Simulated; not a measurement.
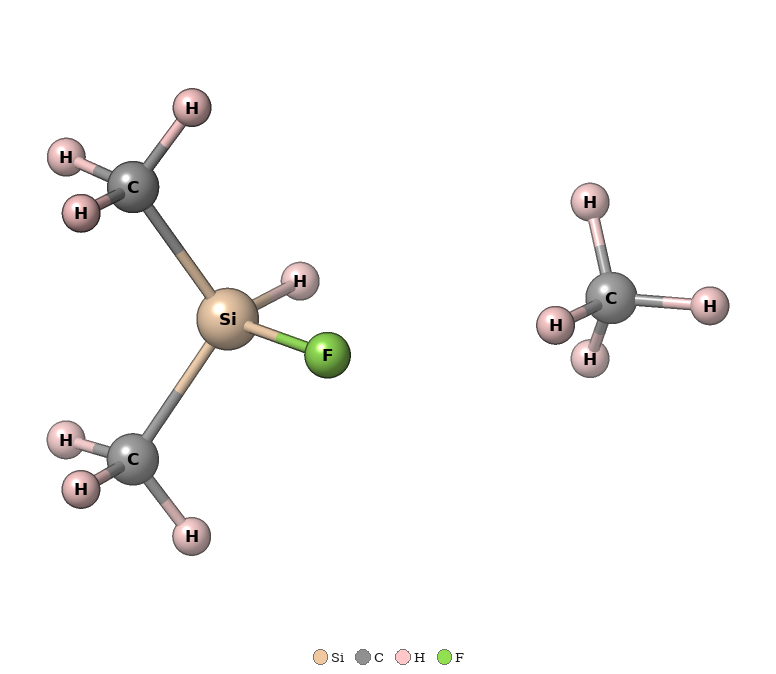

Atoms fade into the background with distance from the viewer. Computed geometry: PBE0-D4/def2-TZVP optimisation.

List the symmetry elements and name the point group.

It has 1 mirror plane, so the point group is Cs. The group has 2 operations. The geometry is achiral, and symmetry allows a dipole moment.

Time and hardware: the PBE0-D4/def2-TZVP run behind this (16 atoms in its input) took 87 s of wall time on 8 threads of Intel Xeon at 2.5 GHz. The host was shared, so the time is rough. The program was a development build.
